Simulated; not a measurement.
# TiS2 (1H sheet): Hubbard U and Hund's J by constrained RPA, part 2 of 2

How strongly is the local Coulomb interaction screened in TiS2 (1H sheet)?

Non-magnetic PBE, then constrained RPA, plane waves, PAW.

So far. Step 2 (PBE bands and orbital weights): The gap is indirect, with the least direct gap 0.29 eV higher. Step 3 (Constrained RPA: Ti d, bands c1 to c5, 6×6×1 mesh …): On the Ti d shell, screening brings the on-site interaction from 12.5 eV down to U = 2.45 eV.

## (4) Constrained RPA: Ti d + anion p, bands v6 to c5, 6×6×1 mesh, medium accuracy

Level of this step: constrained RPA on PBE, plane waves, PAW.

Input file input.yaml:

```yaml
crystal:
  lattice:
    - [-2.89430591, 1.6710283, 0.0]
    - [0.0, -3.34205659, 0.0]
    - [0.0, 0.0, 30.0017365]
  atoms:
    - { symbol: Ti, position: [0.0, 0.0, 0.3131624804] }
    - { symbol: S, position: [0.3333333333, 0.6666666667, 0.363427911] }
    - { symbol: S, position: [0.3333333333, 0.6666666667, 0.2628970498] }
  periodic: [true, true, false]
kpoints:
  mp_grid: { grid: [12, 12, 1] }
hamiltonian:
  xc: pbe
scf:
  occupations: { method: gaussian, width: 0.08 }
  n_extra_bands: 19
  max_iter: 150
  lower_state_search: "off"
output:
  crpa:
    kmesh: [6, 6, 1]
    target_bands: [v6, c5]
    projections: [{ species: Ti, l: d, shell: 3 }, { species: S, l: p, shell: 3 }]
  local_orbitals:
    kmesh: [12, 12, 1]
    orbitals: [{ species: Ti, l: d, shell: 3 }, { species: S, l: p, shell: 3 }]
    window: { bands: [v6, c5] }
    seedname: lo
```

Command:

```
> dft run input.yaml --threads 4 --pin off --max-ram 14745MiB --backend cpu --events-out ev --progress --plain --runs-dir out
```

Numbers of over 12 decimals in the logs are rounded to 6 here.

Log:

```text
[...]
Crystal: 3 atoms, lattice volume = 290.205 Å³
Basis set: ecut = 420 eV, 5741 PW (Γ)
Bands: 31, of which v1, the nominal top of the filled ones, is band 12 counted from 1 (11 counted from 0)
Symmetry: 12 space group operations
[...]
k-points: 19 of 144 (time reversal used)
[...]
SCF iter   1: F=—  HF=-4307.259143 eV  |F-HF|=—  |Δ(HF+E_count)|=         —  Δρ=2.89e-3  dr2=4.80e-2  ethr=1.77e-3  ⟨swp⟩=10.7  Hψ=4613  notcnv=0  defer=125
[...]
SCF iter   8: F=-4307.258062 eV  HF=-4307.258062 eV  |F-HF|=3.71e-8  |Δ(HF+E_count)|=   2.03e-8  Δρ=3.96e-6  dr2=5.92e-8  ethr=4.17e-10  ⟨swp⟩=18.2  Hψ=5938  notcnv=0
SCF 1 converged in 8 iterations: F = -4307.258062 eV  dr2 = 5.92e-8
[...]
cRPA screening: q 1/36
cRPA screening: q 2/36
cRPA screening: q 4/36 (q-point 3)
cRPA screening: q 6/36 (q-point 4)
cRPA screening: q 7/36
cRPA screening: q 11/36 (q-point 8)
cRPA screening: q 15/36 (q-point 9)
cRPA screening: q 19/36 (q-point 13)
cRPA screening: q 23/36 (q-point 14)
cRPA screening: q 27/36 (q-point 15)
cRPA screening: q 29/36 (q-point 18)
cRPA screening: q 31/36 (q-point 19)
cRPA screening: q 33/36 (q-point 20)
SCF converged after 8 iterations
Free energy (F): -4307.258062 eV
[...]
Internal energy: -4307.258062 eV  (E = F + TS)
E sigma→0 (E₀):  -4307.258062 eV
Fermi energy:    -6.407707 eV
[...]
--- Band table (eV; the first three rows and the last of 19) ---
  k-point 0: bands = [... 8 lower, -7.9605, -7.2027, -7.0067, -7.0067, -4.9706, -3.5380, -3.5380, -3.3010, ... 15 higher]
  k-point 1: bands = [... 8 lower, -7.9120, -7.5132, -7.1342, -6.8659, -5.0503, -3.6376, -3.4525, -3.4156, ... 15 higher]
  k-point 2: bands = [... 8 lower, -8.0500, -7.7800, -7.4395, -6.8615, -5.3194, -3.6827, -3.6589, -3.6116, ... 15 higher]
  k-point 18: bands = [... 8 lower, -9.8341, -9.2132, -8.6960, -7.2699, -5.4249, -4.4285, -3.2411, -3.0318, ... 15 higher]
  ° read free of the cell's end (the report's vacuum.weakly_bound_levels)
[...]
χ-basis size per q: N_G = 1019..1059
[...]
Each shell's averages of U are screened by what lies outside the whole window alone: parameters of one model of all the shells.
[...]
screened: U = 9.3052 eV, U' = 8.3803 eV, J = 0.4641 eV
      screened, to within: U = 3.8e-2 eV, U' = 3.8e-2 eV, J = 6.2e-4 eV
      bare: V = 16.6673 eV, V' = 15.5181 eV, J = 0.5722 eV
    Site 1, 3P, 3 of 3 p orbitals (Wannier functions 6, 7, 8; wannier90's mr 1, 2, 3):
      screened: U = 7.2270 eV, U' = 6.2974 eV, J = 0.4690 eV
      screened, to within: U = 1.9e-2 eV, U' = 1.9e-2 eV, J = 7.0e-4 eV
      bare: V = 12.4639 eV, V' = 11.0968 eV, J = 0.6889 eV
    Site 2, 3P, 3 of 3 p orbitals (Wannier functions 9, 10, 11; wannier90's mr 1, 2, 3):
      screened: U = 7.2270 eV, U' = 6.2974 eV, J = 0.4690 eV
      screened, to within: U = 1.9e-2 eV, U' = 1.9e-2 eV, J = 7.0e-4 eV
      bare: V = 12.4639 eV, V' = 11.0968 eV, J = 0.6889 eV
[...]
```

The job ended after 6.8 min (4 threads of Arm Neoverse V1, shared host; peak memory 2 GiB).

Numbers from this step:

```
U                                                 : 9.305 eV
U prime (inter-orbital)                           : 8.380 eV
J                                                 : 0.4641 eV
bare V                                            : 16.67 eV
bare J                                            : 0.5722 eV
stated bound on U                                 : 0.03777 eV
U over bare V                                     : 0.5583
electrons in the window                           : 12
head of the constrained inverse dielectric matrix : 0.8485
least eigenvalue of the projection's overlap      : 0.7273
target functions                                  : 11
bands in the sums                                 : 34
r.m.s. miss of the model bands                    : 8.12e-5 eV
width of the target bands                         : 8.783 eV
weight of the projected orbitals in the window    : 0.9487
```

On the Ti d shell, screening brings the on-site interaction from 16.7 eV down to U = 9.31 eV.

Kanamori averages over each shell's functions. Crpa shells, by row:

| site | element | shell | orbitals | U (eV) | U' (eV) | J (eV) | bare V (eV) | bare V' (eV) | bare J (eV) | bound on U (eV) |
| --- | --- | --- | --- | --- | --- | --- | --- | --- | --- | --- |
| 1 | Ti | 3D | 5 | 9.305 | 8.38 | 0.4641 | 16.67 | 15.52 | 0.5722 | 0.03777 |
| 2 | S | 3P | 3 | 7.227 | 6.297 | 0.469 | 12.46 | 11.1 | 0.6889 | 0.01804 |
| 3 | S | 3P | 3 | 7.227 | 6.297 | 0.469 | 12.46 | 11.1 | 0.6889 | 0.01804 |

Projected local orbitals of the target window. Electronic bands along the path, in eV, zero at the Fermi level; v1 is the highest filled band, c1 the lowest empty one:

| point | v4 | v3 | v2 | v1 | c1 | c2 | c3 | c4 |
| --- | --- | --- | --- | --- | --- | --- | --- | --- |
| Γ | -1.55 | -0.80 | -0.60 | -0.60 | 1.44 | 2.87 | 2.87 | 3.11 |
| M | -3.00 | -1.94 | -0.86 | -0.73 | 0.41 | 2.28 | 2.64 | 3.79 |
| K | -3.43 | -2.81 | -2.29 | -0.86 | 0.98 | 1.98 | 3.17 | 3.38 |
| Γ | -1.55 | -0.80 | -0.60 | -0.60 | 1.44 | 2.87 | 2.87 | 3.11 |

The same for Kohn-Sham, solved directly:

| point | v4 | v3 | v2 | v1 | c1 | c2 | c3 | c4 |
| --- | --- | --- | --- | --- | --- | --- | --- | --- |
| Γ | -1.55 | -0.80 | -0.60 | -0.60 | 1.44 | 2.87 | 2.87 | 3.11 |
| M | -3.00 | -1.94 | -0.86 | -0.73 | 0.41 | 2.28 | 2.64 | 3.79 |
| K | -3.43 | -2.81 | -2.29 | -0.86 | 0.98 | 1.98 | 3.17 | 3.38 |
| Γ | -1.55 | -0.80 | -0.60 | -0.60 | 1.44 | 2.87 | 2.87 | 3.11 |

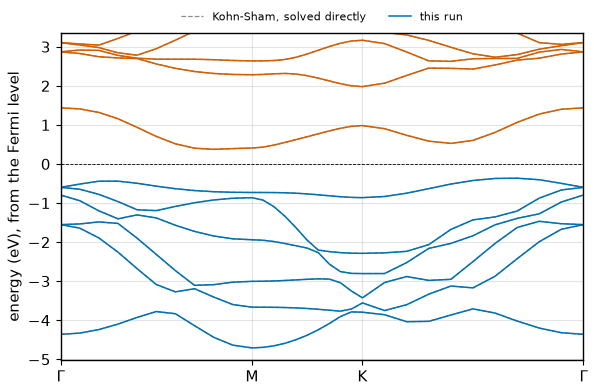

Electronic bands along the path; lines of filled and empty bands in two colours; dashed: Kohn-Sham, solved directly.

Onsite levels, by row:

| orbital | level less Fermi level (eV) |
| --- | --- |
| Ti1 dz2 | 1.055 |
| Ti1 dxz | 1.563 |
| Ti1 dyz | 1.563 |
| Ti1 dx2-y2 | 0.9522 |
| Ti1 dxy | 0.9522 |
| S2 pz | -1.135 |
| S2 px | -1.208 |
| S2 py | -1.208 |
| S3 pz | -1.135 |
| S3 px | -1.208 |
| S3 py | -1.208 |

Largest distinct elements between sites. Hoppings, by row:

| from | to | cell | distance (Å) | t (eV) |
| --- | --- | --- | --- | --- |
| S2 px | Ti1 dxz | 1 1 0 | 2.449 | 1.248 |
| S3 pz | S2 pz | 0 0 0 | 3.016 | 1.23 |
| S2 py | Ti1 dxy | 1 1 0 | 2.449 | -0.8399 |
| S2 py | Ti1 dyz | 0 1 0 | 2.449 | 0.8235 |
| S3 py | S3 py | 0 1 0 | 3.342 | 0.7725 |
| S3 px | Ti1 dx2-y2 | 0 0 0 | 2.449 | 0.7445 |
| S3 px | Ti1 dyz | 0 0 0 | 2.449 | -0.7354 |
| Ti1 dxz | S3 pz | -1 -1 0 | 2.449 | 0.7162 |
| S3 pz | Ti1 dyz | 0 1 0 | 2.449 | 0.6202 |
| S2 pz | Ti1 dz2 | 0 1 0 | 2.449 | -0.5726 |
| Ti1 dx2-y2 | S2 pz | -1 -1 0 | 2.449 | 0.5639 |
| S3 px | S3 px | -1 -1 0 | 3.342 | 0.5606 |

## (5) The windows together

Times are wall times on 4 threads of Arm Neoverse V1, shared host, good to a factor of about two.

| target | bands | functions | width (eV) | bare V (eV) | U (eV) | U′ (eV) | J (eV) | U/V | time |
| --- | --- | --- | --- | --- | --- | --- | --- | --- | --- |
| Ti d | c1–c5 | 5 | 3.70 | 12.53 | 2.45 | 1.88 | 0.27 | 0.20 | 2.3 min |
| Ti d + anion p | v6–c5 | 11 | 8.78 | 16.67 | 9.31 | 8.38 | 0.46 | 0.56 | 6.8 min |

## (6) Results

* Ti d: U 2.45 eV, U′ 1.88 eV, J 0.27 eV, bare V 12.5 eV
* Ti d + anion p: U 9.31 eV, U′ 8.38 eV, J 0.46 eV, bare V 16.7 eV
* method: constrained RPA on non-magnetic PBE, 6×6×1 mesh, static; search for lower states off

What this shows: For Ti d, screening cuts the on-site interaction from 12.53 eV to 2.45 eV. U − 2J differs from U′ by +0.04 eV, so the Kanamori relation holds well. U is 0.66 times the width of the target bands. With the window Ti d + anion p U becomes 9.31 eV and the bare V 16.67 eV, so U/V goes from 0.20 to 0.56. The window Ti d is empty, so it holds no transition to leave out and its U is the fully screened RPA value. The parent state is non-magnetic and the interaction static (zero frequency); U depends on the window and the orbitals, so it belongs to this model alone. A window that holds the anion p bands defines a model with explicit ligands; its U belongs to that model and is not the U of DFT+U.

[Paths, hosts, dates, memory and timing lines, banners, echoed tables and standing remarks are left out of the program output.]

[Logs are printed without paths, hosts, clocks, repeated set-up lines and the standing remarks that a program may print on its own settings, such as how far it seeks lower states.]

[Runs of the session that timed out or met a known fault of the program may be left out.]

[Hosts, paths, dates, database ids (printed as entryN), source tags and the programs' standing remarks are cut or masked in the printed files.]
